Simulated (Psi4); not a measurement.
**SiH4S2 (SMILES S[SiH2]S): a chain of runs**

Wanted: a structure relaxation (singlet SiH4S2, B97-3c/def2-mTZVP), then a single-point energy (doublet [SiH4S2]+, UB97-3c/def2-mTZVP), then a geometry optimisation (doublet [SiH4S2]+, UB97-3c/def2-mTZVP), then the energy (singlet SiH4S2, B97-3c/def2-mTZVP) of H4S2Si. 

The results are computed with Psi4 1.11.

## 1. The structure to begin with

SiH4S2 has 7 atoms, charge 0, and is taken as a singlet. As SMILES, `S[SiH2]S`. The coordinates come from a PBE0-D4/def2-TZVP relaxation. This is one conformer, not always the lowest. The run starts from this shape.

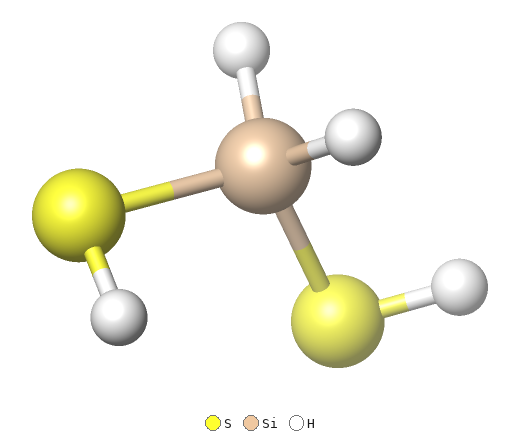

The structure, seen from a chosen angle (sulfur yellow, silicon light orange, hydrogen white).

## 2. A structure relaxation at B97-3c/def2-mTZVP (density fitting) (run 1)

Input file input.dat:

```
memory 1600 mb

molecule molecule1 {
  0 1
  S     -1.440900    -0.940100    -0.544900
  Si     0.000300     0.422900     0.249000
  S      1.560800    -0.688700     1.171400
  H     -1.898600    -0.065600    -1.458200
  H      0.481300     1.287400    -0.857000
  H     -0.535500     1.264600     1.345400
  H      1.893800    -1.348500     0.048400
  symmetry c1
}


result, w = optimize('b97-3c', return_wfn=True)
```

The run is started by

```bash
$ psi4 -i input.dat -o output.dat -n 1
```

output.dat:

```text
Psi4 1.11 release

gradient() will perform analytic gradient computation.

   => Loading Basis Set <=

    Name: DEF2-MTZVP
    Role: ORBITAL
    Keyword: BASIS

   => B973C: Empirical Dispersion <=

        s6 =       1.000000
        s8 =       1.500000
        a1 =       0.370000
        a2 =       4.100000
        s9 =       1.000000

         ---------------------------------------------------------
                                   SCF
                              RKS Reference
                        1 Threads,   1525 MiB Core
         ---------------------------------------------------------

  ==> Geometry <==

    Molecular point group: c1
    Full point group: C1

    Geometry (in Angstrom), charge = 0, multiplicity = 1:

       Center              X                  Y                   Z               Mass
    ------------   -----------------  -----------------  -----------------  -----------------
         S           -1.480319378321    -0.532628422220    -0.816577995880    31.972071174400
         SI          -0.039119378321     0.830371577780    -0.022677995880    27.976926534650
         S            1.521380621679    -0.281228422220     0.899722004120    31.972071174400
         H           -1.938019378321     0.341871577780    -1.729877995880     1.007825032230
         H            0.441880621679     1.694871577780    -1.128677995880     1.007825032230
         H           -0.574919378321     1.672071577780     1.073722004120     1.007825032230
         H            1.854380621679    -0.941028422220    -0.223277995880     1.007825032230

  Running in c1 symmetry.

  Rotational constants: A =      0.40511  B =      0.08217  C =      0.07092 [cm^-1]
  Rotational constants: A =  12144.89851  B =   2463.52651  C =   2126.14454 [MHz]
  Nuclear repulsion =  195.375236159389686

  Charge       = 0
  Multiplicity = 1
  Electrons    = 50
  Nalpha       = 25
  Nbeta        = 25

  ==> Algorithm <==

  SCF Algorithm Type is DF.
  DIIS enabled.
  MOM disabled.
  Fractional occupation disabled.
  Guess Type is SAD.
  Energy threshold   = 1.00e-08
  Density threshold  = 1.00e-08
  Integral threshold = 1.00e-12

  ==> Primary Basis <==

  Basis Set: DEF2-MTZVP
    Blend: DEF2-MTZVP
    Number of shells: 42
    Number of basis functions: 78
    Number of Cartesian functions: 81
    Spherical Harmonics?: true
    Max angular momentum: 2

  ==> DFT Potential <==

   => LibXC <=

    Version 7.1.2

   => Composite Functional: B973C <=

    Deriv               =              1
    GGA                 =           TRUE
    Meta                =          FALSE

    Exchange Hybrid     =          FALSE
    MP2 Hybrid          =          FALSE

   => Exchange-Correlation Functionals <=

   => LibXC Density Thresholds  <==

    XC_GGA_XC_B97_3C:  1.00E-14

   => Molecular Quadrature <=

    Radial Scheme          =       TREUTLER
    Pruning Scheme         =           NONE
    Nuclear Scheme         =       TREUTLER

    Blocking Scheme        =         OCTREE
    BS radius alpha        =              1
    Pruning alpha          =              1
    Radial Points          =             75
    Spherical Points       =            302
    Total Points           =         151178
    Total Blocks           =           1196
    Max Points             =            256
    Max Functions          =             75
    Weights Tolerance      =       1.00E-15

   => Loading Basis Set <=

    Name: (DEF2-MTZVP AUX)
    Role: JKFIT
    Keyword: DF_BASIS_SCF

  ==> Integral Setup <==

  DFHelper Memory: AOs need 0.023 GiB; user supplied 0.856 GiB.
  SCF_SUBTYPE=INCORE selected. In-core MEM_DF algorithm will be used.
  Using in-core AOs.

  ==> MemDFJK: Density-Fitted J/K Matrices <==

    J tasked:                   Yes
    K tasked:                    No
    wK tasked:                   No
    Memory [MiB]:               876
    Algorithm:                 Core
    Schwarz Cutoff:           1E-12
    Mask sparsity (%):       2.8271
    Fitting Condition:        1E-10

   => Auxiliary Basis Set <=

  Basis Set: (DEF2-MTZVP AUX)
    Blend: DEF2-UNIVERSAL-JKFIT
    Number of shells: 138
    Number of basis functions: 456
    Number of Cartesian functions: 545
    Spherical Harmonics?: true
    Max angular momentum: 4

  Cached 100.0% of DFT collocation blocks in 0.262 [GiB].

  Minimum eigenvalue in the overlap matrix is 7.6451066109E-03.
  Reciprocal condition number of the overlap matrix is 1.5434408174E-03.
    Using symmetric orthogonalization.

  ==> Pre-Iterations <==

  SCF Guess: Superposition of Atomic Densities via on-the-fly atomic UHF (no occupation information).

   -------------------------
    Irrep   Nso     Nmo
   -------------------------
     A         78      78
   -------------------------
    Total      78      78
   -------------------------

  ==> Iterations <==

                           Total Energy        Delta E     RMS |[F,P]|

   @DF-RKS iter SAD: -1087.95479241312387   -1.08795e+03   0.00000e+00
[... 4 lines left out ...]
   @DF-RKS iter   5: -1088.15141715881441   -1.75029e-04   6.75606e-05 DIIS
[... 4 lines left out ...]
   @DF-RKS iter  10: -1088.15143629878412   -3.54021e-10   6.87720e-08 DIIS
[... 35 lines left out ...]
  @DF-RKS Final Energy: -1088.15143629880413
[... 7 lines left out ...]
    Empirical Dispersion Energy =          -0.0286245677996308
[... 18 lines left out ...]
 Dipole Z            :          1.2922467           -1.8808440           -0.5885973
[... 136 lines left out ...]
	  Convergence Criteria     1.00e-06 *    3.00e-04 *             o    1.20e-03 *             o~
[... 141 lines left out ...]
   @DF-RKS iter   2: -1088.15160915743490    7.58678e-07   4.70319e-05 DIIS
[... 4 lines left out ...]
   @DF-RKS iter   7: -1088.15161969880478   -1.01409e-10   3.79627e-08 DIIS
[... 15 lines left out ...]
  @DF-RKS Final Energy: -1088.15161969880910
[... 7 lines left out ...]
    Empirical Dispersion Energy =          -0.0283592303492014
[... 18 lines left out ...]
 Dipole Z            :          1.3107595           -1.9019293           -0.5911698
[... 105 lines left out ...]
	  Convergence Criteria     1.00e-06 *    3.00e-04 *             o    1.20e-03 *             o
[... 99 lines left out ...]
   @DF-RKS iter   2: -1088.15163942271283   -9.95681e-07   1.94546e-05 DIIS
[... 4 lines left out ...]
   @DF-RKS iter   7: -1088.15164106011002   -1.77351e-11   1.28514e-08 DIIS
[... 18 lines left out ...]
    Nuclear Repulsion Energy =            194.2568473201275765
[... 4 lines left out ...]
    VV10 Nonlocal Energy =                  0.0000000000000000
[... 62 lines left out ...]
    Weights Tolerance      =       1.00E-15
[... 136 lines left out ...]
    Weights Tolerance      =       1.00E-15
[... 35 lines left out ...]
   @DF-RKS iter   3: -1088.15165234306096   -7.39137e-07   5.05167e-06 DIIS
[... 4 lines left out ...]
   @DF-RKS iter   8: -1088.15165244256218    4.54747e-13   2.81121e-09 DIIS
[... 18 lines left out ...]
    One-Electron Energy =               -1890.8989253492939042
[... 4 lines left out ...]
    Total Energy =                      -1088.1516524425621810
[... 113 lines left out ...]
	                                 ==> Convergence Check <==
[... 104 lines left out ...]
                           Total Energy        Delta E     RMS |[F,P]|
[... 5 lines left out ...]
   @DF-RKS iter   4: -1088.15166031359422   -1.54535e-07   1.85530e-06 DIIS
[... 4 lines left out ...]
  Energy and wave function converged.
[... 18 lines left out ...]
    Two-Electron Energy =                 682.1822540830312391
[... 18 lines left out ...]
 Dipole X            :          0.1357303           -0.1379978           -0.0022675
[... 100 lines left out ...]
	Measures of convergence in internal coordinates in au.
[... 104 lines left out ...]
   @DF-RKS iter   0: -1088.15185290252475   -1.08815e+03   1.07102e-04
[... 4 lines left out ...]
   @DF-RKS iter   5: -1088.15166239278824   -3.64412e-09   1.18358e-07 DIIS
[... 15 lines left out ...]
  @DF-RKS Final Energy: -1088.15166239284395
[... 7 lines left out ...]
    Empirical Dispersion Energy =          -0.0282813580795449
[... 18 lines left out ...]
 Dipole Z            :          1.3462243           -1.9626496           -0.6164252
[... 105 lines left out ...]
	  Convergence Criteria     1.00e-06 *    3.00e-04 *             o    1.20e-03 *             o
[... 110 lines left out ...]
   @DF-RKS iter   2: -1088.15166270842406   -4.91848e-08   3.26929e-06 DIIS
[... 4 lines left out ...]
   @DF-RKS iter   7: -1088.15166275475190   -2.27374e-13   2.77679e-09 DIIS
[... 38 lines left out ...]
    One-Electron Energy =               -1890.7790322413736703
[... 4 lines left out ...]
    Total Energy =                      -1088.1516627547518965
[... 1 line left out ...]
Computation Completed

Properties will be evaluated at   0.000000,   0.000000,   0.000000 [a0]

Properties computed using the SCF density matrix

 Multipole Moments:

 ------------------------------------------------------------------------------------
     Multipole            Electronic (a.u.)      Nuclear  (a.u.)        Total (a.u.)
 ------------------------------------------------------------------------------------

 L = 1.  Multiply by 2.5417464519 to convert [e a0] to [Debye]
 Dipole X            :          0.1278722           -0.1258354            0.0020369
 Dipole Y            :         -2.0936372            2.4881334            0.3944962
 Dipole Z            :          1.3489571           -1.9665435           -0.6175864
 Magnitude           :                                                    0.7328331

 ------------------------------------------------------------------------------------

	total time  =          3 seconds =       0.05 minutes

         ------------------------------------------------------------
                                   SCF GRAD
         ------------------------------------------------------------

  ==> Geometry <==

    Molecular point group: c1
    Full point group: C1

    Geometry (in Angstrom), charge = 0, multiplicity = 1:

       Center              X                  Y                   Z               Mass
    ------------   -----------------  -----------------  -----------------  -----------------
         S           -1.520319022957    -0.521328803571    -0.794509598283    31.972071174400
         SI          -0.036392145819     0.827888043171    -0.014785561580    27.976926534650
         S            1.556400206299    -0.286881318087     0.873631217452    31.972071174400
         H           -1.867596637459     0.282846345989    -1.822188712667     1.007825032230
         H            0.405536093397     1.693110920718    -1.132407377583     1.007825032230
         H           -0.530586561693     1.663565155076     1.098638246100     1.007825032230
         H            1.858249003373    -0.981929600457    -0.243640202872     1.007825032230

  Nuclear repulsion =  194.097576487886585

   => Molecular Quadrature <=

    Radial Scheme          =       TREUTLER
    Pruning Scheme         =           NONE
    Nuclear Scheme         =       TREUTLER

    Blocking Scheme        =         OCTREE
    BS radius alpha        =              1
    Pruning alpha          =              1
    Radial Points          =             75
    Spherical Points       =            302
    Total Points           =         151235
    Total Blocks           =           1204
    Max Points             =            256
    Max Functions          =             75
    Weights Tolerance      =       1.00E-15

  -Total Gradient:
     Atom            X                  Y                   Z
    ------   -----------------  -----------------  -----------------
       1        0.000029616010     0.000010276682     0.000039179901
       2        0.000009791800     0.000025675037     0.000023621961
       3       -0.000011856303     0.000027911292     0.000030707477
       4       -0.000010363891     0.000000406493     0.000010629022
       5       -0.000019374166     0.000005607091    -0.000006048406
       6        0.000008831533     0.000036561214    -0.000006672356
       7       -0.000005691773     0.000006840169     0.000021630132

	total time  =          0 seconds =       0.00 minutes

    			-----------------------------------------

    			 OPTKING 3.0: for geometry optimizations

    			        with contributions from

    			-----------------------------------------

	                            ===> Fragment 1 <==

	 Z (Atomic Numbers)          Masses                          Geom
	      16.000000            31.972071         -2.87298658 -0.98516866 -1.50140554
	      14.000000            27.976927         -0.06877119  1.56448166 -0.02794066
	      16.000000            31.972071          2.94117013 -0.54212712  1.65092374
	       1.000000             1.007825         -3.52924616  0.53450213 -3.44343762
	       1.000000             1.007825          0.76635215  3.19951594 -2.13993981
	       1.000000             1.007825         -1.00266329  3.14368253  2.07612540
	       1.000000             1.007825          3.51158169 -1.85557802 -0.46041326

	 - Coordinate -           - BOHR/RAD -       - ANG/DEG -
	 R(1,2)           =         4.066379           2.151835
	 R(1,4)           =         2.551777           1.350342
	 R(2,3)           =         4.039323           2.137518
[... 16 lines of this table left out ...]
	 D(6,2,3,7)       =        -3.157912        -180.935043

	        --- Internal Coordinate Step in ANG or DEG, aJ/ANG or AJ/DEG ---
	-------------------------------------------------------------------------------
	           Coordinate      Previous         Force          Change          New
	           ----------      --------        ------          ------        ------
	               R(1,2)       2.15184        0.00014        0.00002       2.15186
	               R(1,4)       1.35034       -0.00010       -0.00002       1.35032
	               R(2,3)       2.13752        0.00007       -0.00000       2.13752
[... 16 lines of this table left out ...]
	           D(6,2,3,7)    -180.93504        0.00000        0.05640    -180.87864
	-------------------------------------------------------------------------------

	                                 ==> Convergence Check <==

	Measures of convergence in internal coordinates in au.

	Criteria marked as inactive (o), active & met (*), and active & unmet ( ).

	----------------------------------------------------------------------------------------------
	   Step    Total Energy     Delta E     Max Force     RMS Force      Max Disp      RMS Disp
	----------------------------------------------------------------------------------------------
	  Convergence Criteria     1.00e-06 *    3.00e-04 *             o    1.20e-03 *             o
	----------------------------------------------------------------------------------------------
	     7   -1088.15166275   -3.62e-07 *    5.05e-05 *    1.79e-05 o    1.12e-03 *    5.71e-04 o  ~
	----------------------------------------------------------------------------------------------

Next Geometry in Ang
	Fragment 1 (Ang)

	    S  -1.5213237745  -0.5209415055  -0.7941340899
	   Si  -0.0365861484   0.8276046997  -0.0147300125
	    S   1.5563501251  -0.2869767044   0.8736590782
	    H  -1.8672585953   0.2828207708  -1.8225636418
	    H   0.4056716375   1.6926550590  -1.1323656032
	    H  -0.5305082835   1.6635091144   1.0986590864
	    H   1.8589459742  -0.9814006912  -0.2437868066

    Final optimized geometry and variables:
    Molecular point group: c1
    Full point group: C1

    Geometry (in Angstrom), charge = 0, multiplicity = 1:

    S           -1.520319022957    -0.521328803571    -0.794509598283
    SI          -0.036392145819     0.827888043171    -0.014785561580
    S            1.556400206299    -0.286881318087     0.873631217452
    H           -1.867596637459     0.282846345989    -1.822188712667
    H            0.405536093397     1.693110920718    -1.132407377583
    H           -0.530586561693     1.663565155076     1.098638246100
    H            1.858249003373    -0.981929600457    -0.243640202872

    Psi4 run time: 0:00:23.90

[set-up sections that repeat, and orbital energies of the middle runs, are left out above]
```

Standard output:

```text
Optimizer: Optimization complete!
```

Run time: 25 s. Hardware: 1 thread of Intel Xeon 6975P-C (Granite Rapids), shared host; peak memory 0.55 GiB.

Step by step:

```tsv
step	energy from the first frame kept (eV)	largest force (eV/Å)
0	0.0000	0.2580
1	-0.0050	0.0732
2	-0.0056	0.0202
3	-0.0059	0.0193
4	-0.0061	0.0235
5	-0.0062	0.0102
6	-0.0062	0.0026
```

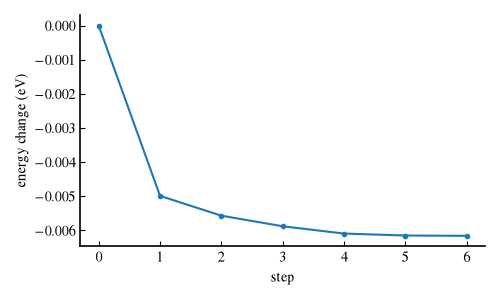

Energy along the run.

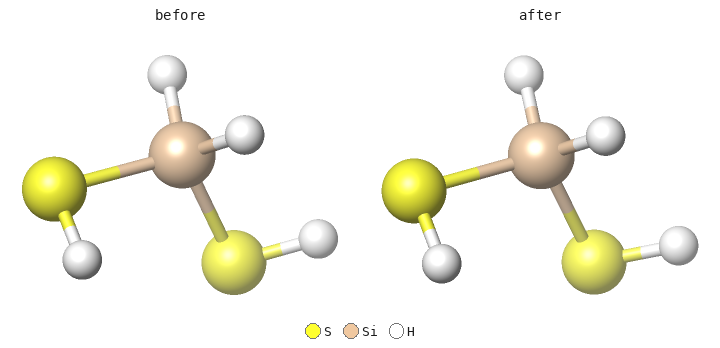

Before and after, at one scale.

After the run. Bond lengths: S1–Si2 2.152 Å, Si2–S3 2.138 Å, S1–H4 1.350 Å, Si2–H5 1.481 Å, Si2–H6 1.477 Å, S3–H7 1.350 Å. Angles: S1–Si2–S3 109.7°, S1–Si2–H5 107.4°, S1–Si2–H6 113.4°, S3–Si2–H5 113.3°, S3–Si2–H6 103.4°, Si2–S1–H4 94.6°, Si2–S3–H7 95.2°, H5–Si2–H6 109.8°.

## 3. The doublet cation: the energy at UB97-3c/def2-mTZVP (density fitting) (run 2)

Input file calc.py:

```python
import psi4

psi4.set_memory(1600000000)
psi4.set_num_threads(1)
psi4.core.set_output_file('run.log', False)

molecule = psi4.geometry("""
1 2
S     -1.480900    -0.928800    -0.522832
Si     0.003027     0.420416     0.256892
S      1.595820    -0.694353     1.145309
H     -1.828177    -0.124625    -1.550511
H      0.444955     1.285639    -0.860729
H     -0.491167     1.256094     1.370316
H      1.897668    -1.389401     0.028038
units angstrom
symmetry c1
""")

psi4.set_options({
    'reference': 'uks',
})

e = psi4.energy("b97-3c")
print(f'b97-3c energy: {e:.10f} Eh')
```

The run is started by

```bash
$ python calc.py
```

run.log, cut to the lines that bear on the results:

```text
[...]
  Running in c1 symmetry.
[...]
  Nuclear repulsion =  194.097576562441731
[...]
  Multiplicity = 2
[...]
  Nalpha       = 25
  Nbeta        = 24
[...]
    Number of basis functions: 78
[...]
   @DF-UKS iter   1: -1087.74969115620706    1.82787e-01   5.28344e-03 DIIS/ADIIS
[...]
   @DF-UKS iter  12: -1087.81576768630612   -2.39650e-08   7.94180e-07 DIIS
[...]
   @S^2 Observed:                7.542113665E-01
[...]
    Orbital Energies [Eh]
    ---------------------
    Alpha Occupied:
       1A    -88.287263     2A    -88.283578     3A    -65.652124
       4A     -7.976266     5A     -7.972617     6A     -6.005657
       7A     -6.003450     8A     -6.001555     9A     -6.000088
      10A     -5.999772    11A     -5.996775    12A     -5.348866
      13A     -3.764350    14A     -3.762638    15A     -3.760126
      16A     -0.930899    17A     -0.908991    18A     -0.701264
      19A     -0.616025    20A     -0.605481    21A     -0.543692
      22A     -0.529124    23A     -0.526147    24A     -0.481049
      25A     -0.473018
    Alpha Virtual:
[...]
  @DF-UKS Final Energy: -1087.81576768630612
   => Energetics <=
    Nuclear Repulsion Energy =            194.0975765624417306
    One-Electron Energy =               -1879.3170666112582694
    Two-Electron Energy =                 670.7444690630964033
    DFT Exchange-Correlation Energy =     -73.3124662342550693
    Empirical Dispersion Energy =          -0.0282804663309427
    VV10 Nonlocal Energy =                  0.0000000000000000
    Total Energy =                      -1087.8157676863061170
[...]
 Multipole Moments:
 ------------------------------------------------------------------------------------
     Multipole            Electronic (a.u.)      Nuclear  (a.u.)        Total (a.u.)
 ------------------------------------------------------------------------------------
 L = 1.  Multiply by 2.5417464519 to convert [e a0] to [Debye]
 Dipole X            :          0.0743310           -0.1258356           -0.0515045
 Dipole Y            :         -2.0987292            2.4881340            0.3894048
 Dipole Z            :          1.2158533           -1.9665422           -0.7506889
 Magnitude           :                                                    0.8472442
[...]
```

On the terminal:

```text
b97-3c energy: -1087.8157676863 Eh
```

Run time: 7.5 s. Hardware: 1 thread of Intel Xeon 6975P-C (Granite Rapids), shared host; peak memory 0.51 GiB.

(Continued in part 2 of 2.)
